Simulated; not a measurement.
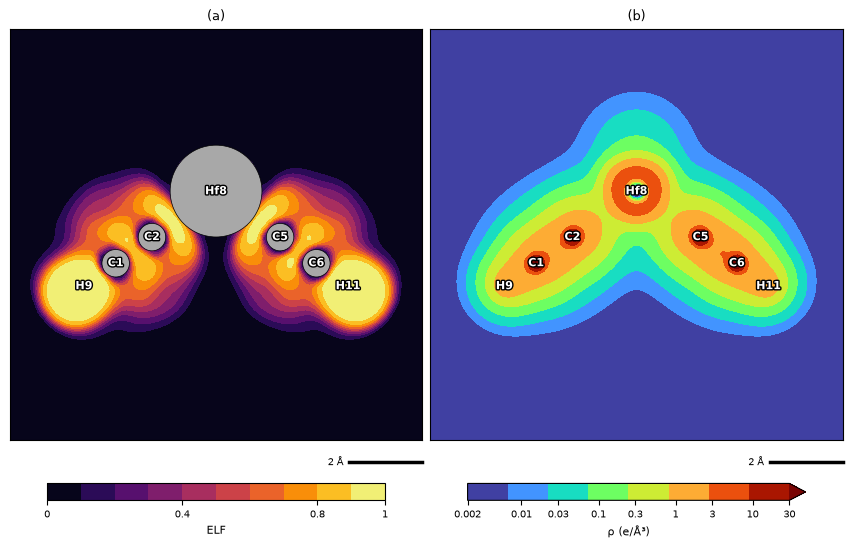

*C6H3ClHf (SMILES C#[C][Hf]([Cl])([C]#C)[C]#C). (a) electron localisation function; (b) electron density on the plane of atoms C2, Hf8 and C5. Grey discs cover the atomic cores in the ELF map.*

Geometry: PBE0-D4/def2-SVP; core potentials replace the inner electrons of Hf.

These are results of an electronic-structure code, isolated molecule in a Gaussian basis; Kohn-Sham density functional theory, functional PBE0, not measurements.

The calculation's input:

```
basis:
  gaussian: {orbitals: def2-SVPD}
crystal:
  periodic: [false, false, false]
  atoms:
    - symbol: C
      position_ang: [2.795930, -0.822506, -1.321841]
    - symbol: C
      position_ang: [1.858495, -0.245368, -0.779332]
    - symbol: C
      position_ang: [-0.315015, -0.305232, 1.984400]
    - symbol: C
      position_ang: [-0.609385, -0.916750, 3.006937]
    - symbol: C
      position_ang: [-1.498830, 0.728402, -1.161162]
    - symbol: C
      position_ang: [-2.463296, 0.701714, -1.919637]
    - symbol: Cl
      position_ang: [0.785842, 2.978930, 0.684001]
    - symbol: Hf
      position_ang: [0.202489, 0.769712, 0.177499]
    - symbol: H
      position_ang: [3.617257, -1.331571, -1.798278]
    - symbol: H
      position_ang: [-0.868304, -1.455968, 3.902994]
    - symbol: H
      position_ang: [-3.309872, 0.675383, -2.585463]
hamiltonian: {xc: pbe0}
output: {forces: true, orbitals: {seedname: orbitals}}
```

Run with:

```sh
dft run input.yaml --threads 2 --pin off --max-ram 6090MiB --events-out events.jsonl --progress --plain --runs-dir runs
```

### Read the bonding off the picture.

- The section cuts through C, Hf and H sites.
- C–C (1.23 Å): the density is about 2.6 e/Å³ at the midpoint; the ELF peaks at about 0.85 between the atoms: a short, multiple covalent bond.
- C–Hf (2.17 Å): ρ at the midpoint is about 0.69 e/Å³; the ELF peaks at about 0.95 in the valence shell of C, 0.7 Å from its nucleus, and is about 0.35 at the midpoint.
- C–H (1.08 Å): ρ at the midpoint is about 2 e/Å³; the ELF climbs to about 1 towards the hydrogen, as it does in any bond to H; an ordinary covalent bond to hydrogen.

Time and hardware: the run behind this (11 atoms in its input) took 12 s on 2 threads of Arm Neoverse V1. The host was shared, so the time is rough. The program was a development build.
